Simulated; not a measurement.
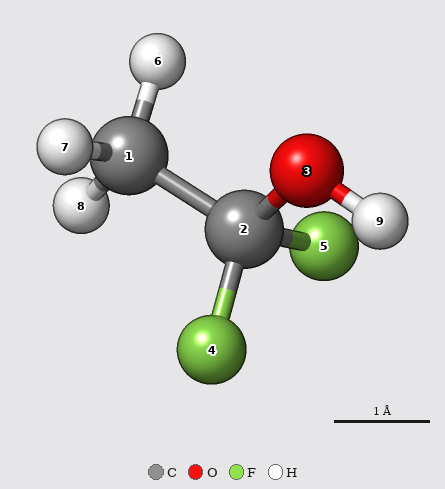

*The structure as given in the input (ball-and-stick view, seen at a tilt; atoms are numbered from 1 in the order of the input).*

Bond lengths as drawn: C–C 1.50 Å, C–F 1.37 Å, C–H 1.09 Å, C–O 1.35 Å and H–O 0.96 Å.

Single-point calculation, with input and output: C2H4F2O

System: C2H4F2O, multiplicity 2.
Method: UKS B97M-V/pcseg-2.

The geometry comes from this level: PBE0-D4/def2-TZVP.

The input:
```yaml
crystal:
  periodic: [false, false, false]
  atoms:
    - {symbol: C, position_ang: [-0.975629, -0.148742, -0.310350]}
    - {symbol: C, position_ang: [0.468113, 0.131191, -0.025455]}
    - {symbol: O, position_ang: [0.814298, -0.288840, 1.214424]}
    - {symbol: F, position_ang: [1.266979, -0.466453, -0.958323]}
    - {symbol: F, position_ang: [0.734091, 1.464598, -0.155414]}
    - {symbol: H, position_ang: [-1.595076, 0.370845, 0.419132]}
    - {symbol: H, position_ang: [-1.155993, -1.220514, -0.242506]}
    - {symbol: H, position_ang: [-1.216370, 0.201590, -1.312702]}
    - {symbol: H, position_ang: [1.747988, -0.089876, 1.354095]}
basis:
  gaussian: {orbitals: pcseg-2, nuclear_model: gaussian}
magnetization: {spin_polarized: true, initial_magnetization: 1}
hamiltonian: {xc: {name: B97M-V}}
output: {forces: true}
```

Launched with:
```bash
dft run in.yaml --threads 2 --pin off --events-out ev --progress --plain --max-ram 4352MiB
```

What the program printed:
```
Error: a molecule whose nuclei and cores have a total charge of 42 cannot have a net charge of 0 together with 1 unpaired electrons
```

Outcome:

```csv
quantity,value
outcome,refused by the program
hardware,"2 threads of Arm Neoverse V1, 23 GiB of memory available, shared host"
```

This input holds a deliberate fault: the charge and multiplicity don't fit the number of electrons. The program refused the input: “a molecule whose nuclei and cores have a total charge of 42 cannot have a net charge of 0 together with 1 unpaired electrons”

Timing: the run behind this (9 atoms in its input) lasted 0.05 s of wall time on 2 threads of Arm Neoverse V1. The machine was shared, and the program was a development build.
